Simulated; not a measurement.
# Calculations on C₃H₉NOSi

Part 1: Relaxation

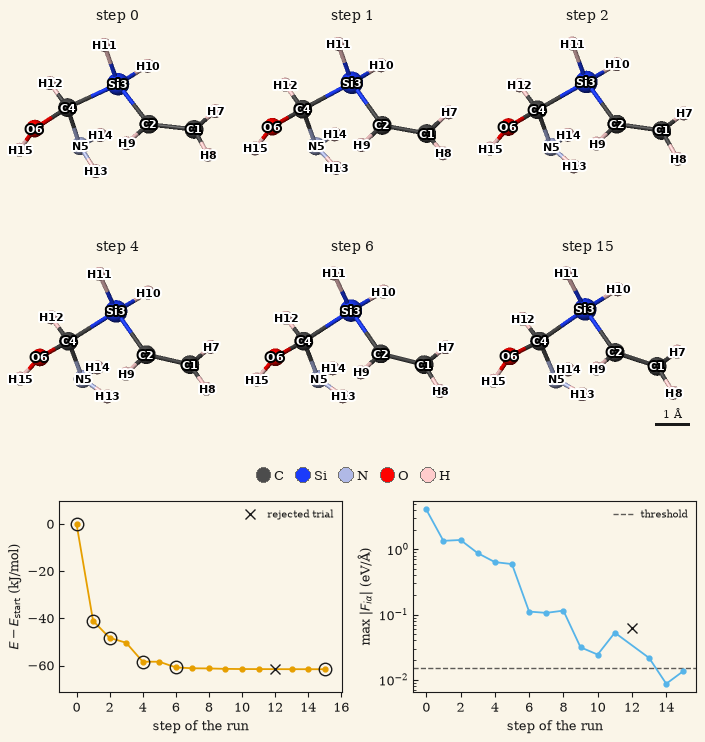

Frames of a relaxation of C$_{3}$H$_{9}$NOSi, marked on the history of the run. The picture is a ball-and-stick view, seen at a tilt.

The run was meant to prepare an end point of a later path (inversion) calculation, from a guessed geometry; whether the relaxed structure still is that end point isn't judged here.

Method: RKS PBE-D4/cc-pVDZ. Set-up: no spin polarisation; force threshold 0.015 eV/Å; at most 40 steps.

**Describe the path.**

The energy falls by 61.6 kJ/mol in 14 accepted moves (15 points after the start). Largest force component: 4.1 eV/Å at the start, 0.014 eV/Å at the end. The line search rejected the trial step at point 12 of the run, counted from 0. The atom that moves furthest after the best rigid fit is H13 (0.56 Å). Largest moves by element: H 0.56 Å, C 0.33 Å, N 0.21 Å, Si 0.21 Å, O 0.20 Å. Among the contacts that change: Si3–C4 1.873 → 1.936 Å, C4–H12 1.062 → 1.120 Å, C1–H8 1.047 → 1.104 Å, N5–H14 0.978 → 1.029 Å. Bond angles that change, for instance: Si3–C4–O6 115.8° → 104.0°, C2–Si3–C4 114.4° → 106.0°, N5–C4–O6 101.1° → 109.2°. Among other motions, groups turn about C4–N5 by about 20°, C2–Si3 by about 20°. Cost: 66 s on 2 threads of Arm Neoverse V1 (shared host), peak memory 0.19 GiB. From step 0 to 1: H13 moves most (0.19 Å), energy −41.1 kJ/mol. From step 1 to 2: H8 moves most (0.19 Å), energy −7.20 kJ/mol. From step 2 to 4: H7 moves most (0.17 Å), energy −10.1 kJ/mol. From step 4 to 6: H8 moves most (0.12 Å), energy −2.43 kJ/mol. From step 6 to 15: H7 moves most (0.22 Å), energy −0.77 kJ/mol.

Part 2: Relaxation

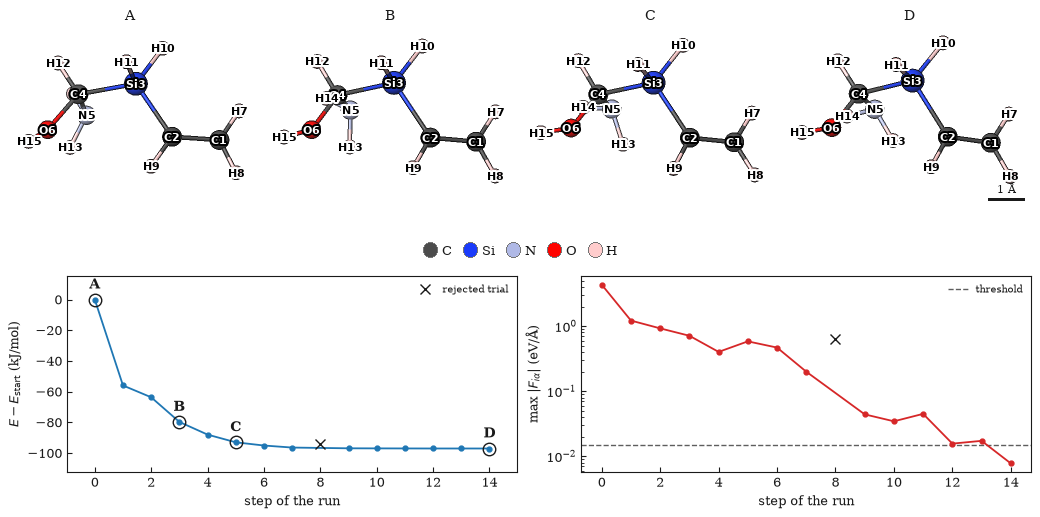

Frames of a relaxation of C$_{3}$H$_{9}$NOSi, marked on the history of the run. The picture is a ball-and-stick view, seen at a tilt.

The run was meant to prepare an end point of a later path (inversion) calculation, from a guessed geometry; whether the relaxed structure still is that end point isn't judged here.

Computed with an electronic-structure code, RKS PBE-D4/cc-pVDZ.

Input
```yaml
crystal:
  periodic: [false, false, false]
  atoms:
    - { symbol: C, position_ang: [0.1283, -2.5596, -0.8906] }
    - { symbol: C, position_ang: [-0.0394, -1.5959, 0.0616] }
    - { symbol: Si, position_ang: [1.0109, -0.1095, 0.281] }
    - { symbol: C, position_ang: [0.0574, 1.4761, 0.5726] }
    - { symbol: "N", position_ang: [-0.8821, 1.751, -0.5741] }
    - { symbol: O, position_ang: [-0.8721, 1.4628, 1.7022] }
    - { symbol: H, position_ang: [0.88, -2.4674, -1.6609] }
    - { symbol: H, position_ang: [-0.5686, -3.3385, -0.9534] }
    - { symbol: H, position_ang: [-0.815, -1.6613, 0.8516] }
    - { symbol: H, position_ang: [1.8566, 0.0805, -0.917] }
    - { symbol: H, position_ang: [1.9654, -0.3419, 1.4508] }
    - { symbol: H, position_ang: [0.6993, 2.3075, 0.7267] }
    - { symbol: H, position_ang: [-1.8617, 1.81271, -0.27054] }
    - { symbol: H, position_ang: [-0.63346, 2.60704, -0.97584] }
    - { symbol: H, position_ang: [-1.54, 2.1069, 1.4899] }
basis:
  gaussian: { orbitals: cc-pVDZ }
hamiltonian:
  xc: pbe
  dispersion: d4
relax:
  f_tol: 0.015
  max_steps: 40
```

Command:
```bash
dft run input.yaml --threads 2 --pin off --max-ram 3072MiB --backend cpu --events-out ev --progress --plain --runs-dir out
```

Q: What happens along the run?

A: The atom that moves furthest after the best rigid fit is H13 (1.24 Å). By element the largest moves are H 1.24 Å, C 0.37 Å, N 0.30 Å, Si 0.19 Å, O 0.15 Å. Some distances before and after: C4–N5 1.508 → 1.446 Å, Si3–C4 1.873 → 1.930 Å, C1–H8 1.047 → 1.104 Å, C4–H12 1.062 → 1.117 Å. Among the angles between lasting bonds that change: N5–C4–O6 101.1° → 116.4°, Si3–C4–O6 115.8° → 103.6°, C2–Si3–C4 114.4° → 107.4°. Among other motions, groups turn about C4–N5 by about 60°, C4–O6 by about 30°, C2–Si3 by about 20°. Over 13 accepted moves (14 points after the start) the energy falls by 97.0 kJ/mol. Largest force component: 4.3 eV/Å at the start, 0.0078 eV/Å at the end. The line search rejected the trial step at point 8 of the run, counted from 0. The run took 62 s on 2 threads of Arm Neoverse V1 (shared host), peak memory 0.19 GiB. From step 0 to 3: H13 moves most (0.56 Å), energy −79.7 kJ/mol. From step 3 to 5: H13 moves most (0.38 Å), energy −13.3 kJ/mol. From step 5 to 14: H13 moves most (0.32 Å), energy −4.03 kJ/mol.

Part 3: Path

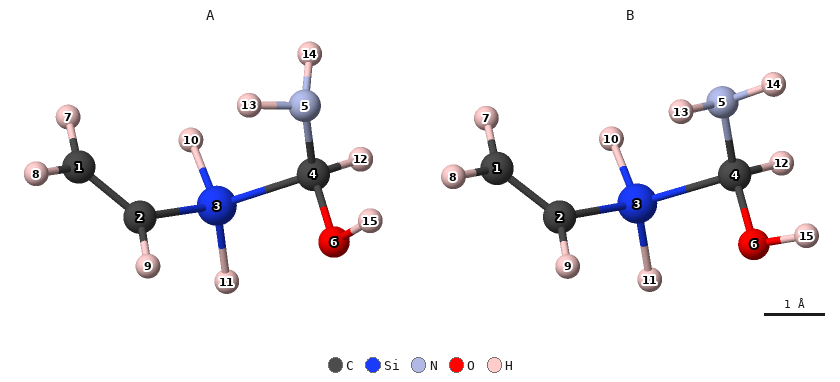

The two relaxed end points of a path for C$_{3}$H$_{9}$NOSi. A ball-and-stick model, seen from a free direction.

The calculation used an electronic-structure code, RKS PBE-D4/cc-pVDZ.

Set-up: 5 movable images; climbing image; force threshold 0.03 eV/Å; iteration limit 60.

Start:
```xyz
15

C    -0.0761   -2.3051   -0.9132
C     0.0084   -1.5790    0.2215
Si    1.1504   -0.0967    0.4378
C     0.0021    1.4616    0.4768
N    -0.9171    1.5578   -0.6567
O    -0.7524    1.3064    1.6806
H     0.5773   -2.1019   -1.7793
H    -0.7876   -3.1414   -1.0257
H    -0.6722   -1.8256    1.0572
H     2.0618   -0.0113   -0.7679
H     1.9803   -0.2248    1.6938
H     0.6040    2.4060    0.4820
H    -1.2139    0.6165   -0.9610
H    -0.4544    1.9966   -1.4644
H    -1.5324    1.8902    1.5480
```

End:
```xyz
15

C     0.0049   -2.4147   -0.9111
C    -0.0049   -1.6264    0.1838
Si    1.1394   -0.1492    0.4228
C     0.0492    1.4420    0.3665
N    -0.6203    1.5077   -0.9137
O    -0.8015    1.3142    1.5312
H     0.7264   -2.2552   -1.7305
H    -0.6992   -3.2551   -1.0378
H    -0.7520   -1.8276    0.9739
H     2.1633   -0.1293   -0.6864
H     1.8361   -0.2236    1.7607
H     0.6964    2.3479    0.4514
H    -1.2618    0.7063   -1.0088
H    -1.1985    2.3585   -0.9899
H    -1.2992    2.1539    1.6174
```

### What barrier does the band find between them, and by what path?

Forward barrier 13.7 kJ/mol, backward barrier 14.3 kJ/mol, with image 4 at the top; the reaction energy is −0.6 kJ/mol. The motion is an umbrella inversion at N5. No bond forms or breaks between the ends. Bond angles that change up to the highest image, for instance: H13–N5–H14 106.7° → 117.8°, C4–N5–H14 110.7° → 121.8°. The band converged in 15 iterations. The largest component of the band force went from 15 to 0.025 eV/Å. The climbing image converged on the top of the path. Its vibrational analysis gives one imaginary mode (557i cm⁻¹), as a transition state must have.

Energies of the converged images:

```
image  path (Å)  E (kJ/mol)
    0      0.00         0.0
    1      0.22         0.5
    2      0.44         2.2
    3      0.66         7.4
    4      0.89        13.7
    5      1.29         1.0
    6      1.69        -0.6
```

The geometry at the top of the path:

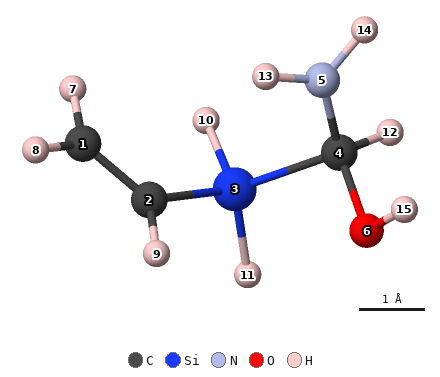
